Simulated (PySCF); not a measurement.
# Geometry relaxation, with input and output: LiHO₂

LiHO₂, computed with PBE0-D3(BJ)/ma-def2-SVP geometry optimisation, gas phase (PySCF 2.14.0).

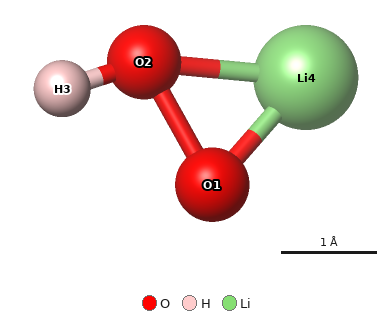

Fig. 1: The input geometry (ball-and-stick view, seen at a tilt; atoms are numbered from 1 in the order of the input). Sticks mark near contacts.

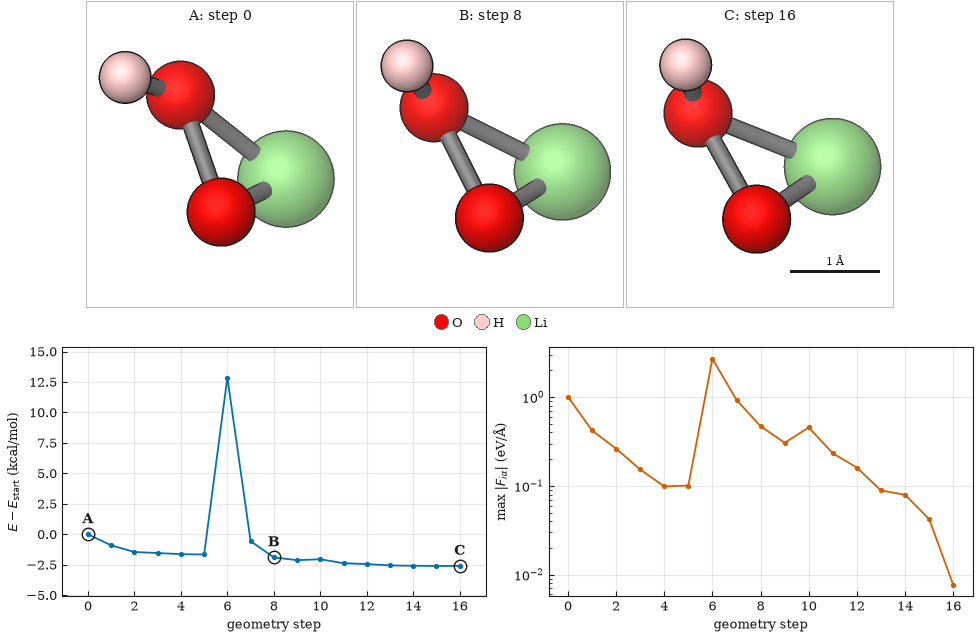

Fig. 2: Frames of the relaxation (ball-and-stick view, seen at a tilt) above the curves, on which the letters mark them (steps are counted from 0).

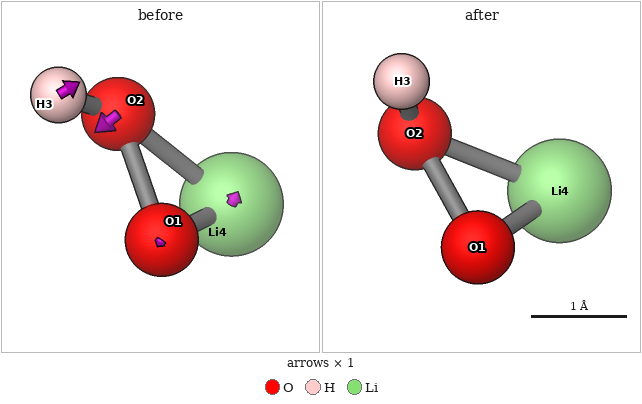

Fig. 3: Before (left) and after (right) the relaxation, at one scale (ball-and-stick view, seen at a tilt). The pink arrows give the displacements, at true length. The atom that moves furthest after the best rigid fit is O2 (0.34 Å). By element the largest moves are O 0.34 Å, H 0.27 Å, Li 0.17 Å. Among the contacts that change: O1–Li4 1.623 → 1.709 Å, O2–Li4 1.783 → 1.822 Å. Among the angles that change: H3–O2–Li4 157.6° → 131.5°, O1–O2–H3 98.9° → 102.6°, O1–O2–Li4 58.8° → 61.3°. Over 16 geometry steps the energy falls by 2.60 kcal/mol. Largest force component: 1 eV/Å at the start, 0.0077 eV/Å at the end. (Atoms are counted from 1 in the order of the input.)

The input that produced these results follows, with the program's output.

**The input**
```
{"job": {"xc": "PBE0", "basis": "ma-def2-SVP", "d3": "d3bj", "grid": 1, "kind": "geom"}, "charge": 0, "multiplicity": 1}
O      0.814901     0.396165    -0.351887
O     -0.645894     0.473519    -0.122799
H     -0.776114    -0.384635     0.296223
Li     0.234313     1.797222    -0.931200
```

The first line tells a small driver script what to run in PySCF; the rest is the geometry in Å.

Launched with:
```bash
OMP_NUM_THREADS=1 python <driver script> task.json out
```

**Log**
```
step   0  E = -158.21492140  max force = 0.019644
step   1  E = -158.21636557  max force = 0.008190
step   2  E = -158.21723731  max force = 0.005119
step   3  E = -158.21736575  max force = 0.002978
step   4  E = -158.21751873  max force = 0.001920
step   5  E = -158.21755695  max force = 0.001962
step   6  E = -158.19442032  max force = 0.052639
step   7  E = -158.21581421  max force = 0.018092
step   8  E = -158.21793825  max force = 0.009145
step   9  E = -158.21830208  max force = 0.005952
step  10  E = -158.21818144  max force = 0.008848
step  11  E = -158.21869901  max force = 0.004531
step  12  E = -158.21881361  max force = 0.003129
step  13  E = -158.21898813  max force = 0.001727
step  14  E = -158.21903544  max force = 0.001545
step  15  E = -158.21905468  max force = 0.000822
step  16  E = -158.21905798  max force = 0.000150
optimisation converged
```

**Trajectory as extended XYZ (Å, eV, eV/Å), 17 frames, from step=0 to step=16**
```
4
Properties=species:S:1:pos:R:3:forces:R:3 step=0 energy=-4305.24730
O     0.8149    0.3962   -0.3519    0.7406  -0.8431   0.2763
O    -0.6459    0.4735   -0.1228   -0.1040  -0.4309   0.2322
H    -0.7761   -0.3846    0.2962   -0.2456   0.2638  -0.0830
Li    0.2343    1.7972   -0.9312   -0.3910   1.0101  -0.4255
4
Properties=species:S:1:pos:R:3:forces:R:3 step=1 energy=-4305.28660
O     0.8941    0.3480   -0.3241   -0.3119  -0.0170   0.1082
O    -0.5865    0.4182   -0.1759   -0.1442   0.4211  -0.3974
H    -0.8772   -0.2665    0.4287    0.3951  -0.1777   0.1448
Li    0.1987    1.7824   -1.0388    0.0611  -0.2265   0.1445
4
Properties=species:S:1:pos:R:3:forces:R:3 step=2 energy=-4305.31032
O     0.8653    0.3333   -0.3140    0.1098   0.2067  -0.1299
O    -0.6066    0.4273   -0.1998   -0.2632  -0.0954  -0.0045
H    -0.8304   -0.2603    0.4324    0.0241   0.0570   0.0211
Li    0.2007    1.7817   -1.0288    0.1293  -0.1682   0.1133
4
Properties=species:S:1:pos:R:3:forces:R:3 step=3 energy=-4305.31381
O     0.8647    0.3376   -0.3169    0.0480   0.1513  -0.0951
O    -0.6122    0.4249   -0.2033   -0.1531  -0.0975  -0.0228
H    -0.8257   -0.2596    0.4350    0.0061   0.0456   0.0370
Li    0.2023    1.7791   -1.0251    0.0990  -0.0995   0.0810
4
Properties=species:S:1:pos:R:3:forces:R:3 step=4 energy=-4305.31798
O     0.8625    0.3506   -0.3253   -0.0645  -0.0308   0.0079
O    -0.6250    0.4144   -0.2142    0.0750  -0.0987  -0.0606
H    -0.8149   -0.2572    0.4445   -0.0126   0.0422   0.0550
Li    0.2064    1.7742   -1.0152    0.0021   0.0873  -0.0023
4
Properties=species:S:1:pos:R:3:forces:R:3 step=5 energy=-4305.31902
O     0.8615    0.3525   -0.3267   -0.0577  -0.0542   0.0171
O    -0.6266    0.4090   -0.2191    0.0856  -0.0923  -0.0697
H    -0.8128   -0.2549    0.4485   -0.0135   0.0456   0.0574
Li    0.2070    1.7755   -1.0128   -0.0143   0.1009  -0.0048
4
Properties=species:S:1:pos:R:3:forces:R:3 step=6 energy=-4304.68944
O     0.9592    0.5110   -0.4309    0.3539  -1.3849   1.9240
O    -0.4315    0.0047   -0.2901   -0.6566   0.1352  -2.7068
H    -0.9869    0.0028    0.4975    1.3517   0.3943   1.3422
Li    0.0882    1.7635   -0.8867   -1.0491   0.8553  -0.5594
4
Properties=species:S:1:pos:R:3:forces:R:3 step=7 energy=-4305.27160
O     0.8915    0.4174   -0.3818   -0.1216  -0.9046   0.7317
O    -0.5806    0.2085   -0.3225   -0.0719   0.5116  -0.9303
H    -0.8554   -0.1394    0.5312    0.6645  -0.0268   0.3607
Li    0.1735    1.7956   -0.9371   -0.4710   0.4198  -0.1622
4
Properties=species:S:1:pos:R:3:forces:R:3 step=8 energy=-4305.32939
O     0.8655    0.3836   -0.3546   -0.0560  -0.4703   0.2836
O    -0.6201    0.3027   -0.2912    0.0860   0.1682  -0.3727
H    -0.8152   -0.1974    0.5060    0.2195   0.0353   0.1393
Li    0.1988    1.7932   -0.9704   -0.2496   0.2668  -0.0502
4
Properties=species:S:1:pos:R:3:forces:R:3 step=9 energy=-4305.33929
O     0.8497    0.3742   -0.3473    0.1417  -0.3061   0.1035
O    -0.6321    0.3033   -0.3027    0.0767   0.0111  -0.1325
H    -0.7894   -0.1917    0.5066   -0.0149   0.0822   0.0555
Li    0.2008    1.7962   -0.9668   -0.2035   0.2128  -0.0265
4
Properties=species:S:1:pos:R:3:forces:R:3 step=10 energy=-4305.33601
O     0.8556    0.3923   -0.3657    0.3382  -0.4550   0.2241
O    -0.5996    0.1678   -0.3751   -0.0601   0.2827  -0.0975
H    -0.7878   -0.0824    0.5368    0.0537  -0.0508   0.0077
Li    0.1608    1.8045   -0.9062   -0.3318   0.2231  -0.1343
4
Properties=species:S:1:pos:R:3:forces:R:3 step=11 energy=-4305.35009
O     0.8510    0.3779   -0.3521    0.2248  -0.2330   0.0606
O    -0.6200    0.2361   -0.3465    0.0294   0.0959  -0.0428
H    -0.7804   -0.1396    0.5258   -0.0470   0.0452  -0.0027
Li    0.1785    1.8076   -0.9373   -0.2073   0.0919  -0.0152
4
Properties=species:S:1:pos:R:3:forces:R:3 step=12 energy=-4305.35321
O     0.8577    0.3763   -0.3507    0.1234  -0.1609   0.0483
O    -0.6164    0.2406   -0.3435    0.0464   0.0917  -0.0753
H    -0.7838   -0.1434    0.5236   -0.0119   0.0441   0.0127
Li    0.1716    1.8085   -0.9396   -0.1578   0.0251   0.0143
4
Properties=species:S:1:pos:R:3:forces:R:3 step=13 energy=-4305.35796
O     0.8719    0.3726   -0.3482   -0.0505  -0.0019  -0.0081
O    -0.6068    0.2370   -0.3494    0.0888   0.0579  -0.0579
H    -0.7827   -0.1355    0.5209    0.0022   0.0229   0.0188
Li    0.1467    1.8079   -0.9335   -0.0405  -0.0790   0.0472
4
Properties=species:S:1:pos:R:3:forces:R:3 step=14 energy=-4305.35925
O     0.8780    0.3737   -0.3499   -0.0795   0.0254  -0.0108
O    -0.5999    0.2286   -0.3558    0.0678   0.0382  -0.0366
H    -0.7806   -0.1254    0.5213    0.0137   0.0057   0.0146
Li    0.1316    1.8051   -0.9258   -0.0021  -0.0693   0.0327
4
Properties=species:S:1:pos:R:3:forces:R:3 step=15 energy=-4305.35977
O     0.8792    0.3756   -0.3525   -0.0423   0.0195  -0.0097
O    -0.5965    0.2234   -0.3595    0.0290   0.0134  -0.0058
H    -0.7764   -0.1192    0.5225    0.0060  -0.0034   0.0047
Li    0.1227    1.8023   -0.9207    0.0073  -0.0295   0.0109
4
Properties=species:S:1:pos:R:3:forces:R:3 step=16 energy=-4305.35986
O     0.8784    0.3772   -0.3548   -0.0077   0.0044  -0.0055
O    -0.5960    0.2230   -0.3591    0.0051   0.0014   0.0048
H    -0.7733   -0.1193    0.5237    0.0013  -0.0028   0.0003
Li    0.1200    1.8012   -0.9200    0.0013  -0.0030   0.0004
```

**Key numbers**

| quantity | value |
| --- | --- |
| outcome | converged |
| total energy | −158.219058 hartree |
| dipole moment | 5.29 D |
| point group | C1 |
| hardware | 1 CPU thread, shared host |
| wall time | 7.5 s |
| peak memory | 0.44 GiB |

Hardware used: one thread of Arm Neoverse V2. The machine was shared with other jobs.
